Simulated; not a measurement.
# SiO+ (quartet): trial inputs and their diagnosis

1 input is run for SiO+ (quartet) as typed; the log has to tell whether the result can be used and what must change.

The runs use an electronic-structure code, Gaussian basis; the settings change from run to run.

21 further runs of the same task are left out: 7 that didn't finish, 14 set aside as unsound or not needed.

## (1) The system

The geometry is a PBE0/def2-TZVP stationary point (not a proven minimum) of the parent state, kept for this charge and spin.

2 atoms, charge 1, spin multiplicity 4.

Atoms are counted from 1 here; the program's logs count them from 0.

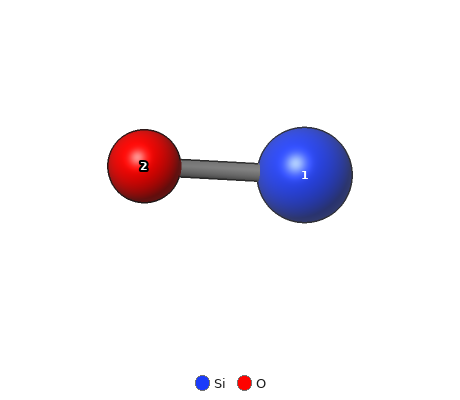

The structure; silicon blue, oxygen red; atoms are numbered from 1 in the order of the file.

Geometry (Å):

```xyz
2

Si    0.00000    0.00000    0.00000
O     0.00000    0.00000    1.72350
```

## (2) Try 1

File in.yaml:

```yaml
crystal:
  periodic: [false, false, false]
  atoms:
    - {symbol: Si, position_ang: [0.000000, 0.000000, 0.000000]}
    - {symbol: O, position_ang: [0.000000, 0.000000, 1.723500]}
basis:
  gaussian: {orbitals: def2-SVP, fitting: {mean_field: def2-universal-jkfit}}
total_charge: 1
magnetization: {spin_polarized: false, initial_magnetization: 3}
correlation: {method: fic_mrcisd_q, electrons: valence, active_space: {window: {electrons: 5, orbitals: 5}, states: [{multiplicity: 4, weights: [1, 1]}], root: 5}}
```

Launch:

```sh
dft run in.yaml --threads 1 --pin off --events-out ev --progress --plain --max-ram 2393MiB
```

The log of the run:

```text
Error: the active space averages no state 5, counted from zero
```

Run time: 0.03 s. Hardware: 1 thread of Arm Neoverse V2, shared host.

**Diagnosis.** The run was refused. The root asked for lies beyond the states averaged. Cure: average more states or name a lower root.

## (3) Summary

```
try                   level    ended                                               cause    time
  1  MRCISD+Q(5,5)/def2-SVP  refused  the root asked for lies beyond the states averaged  0.03 s
```

1 refused.
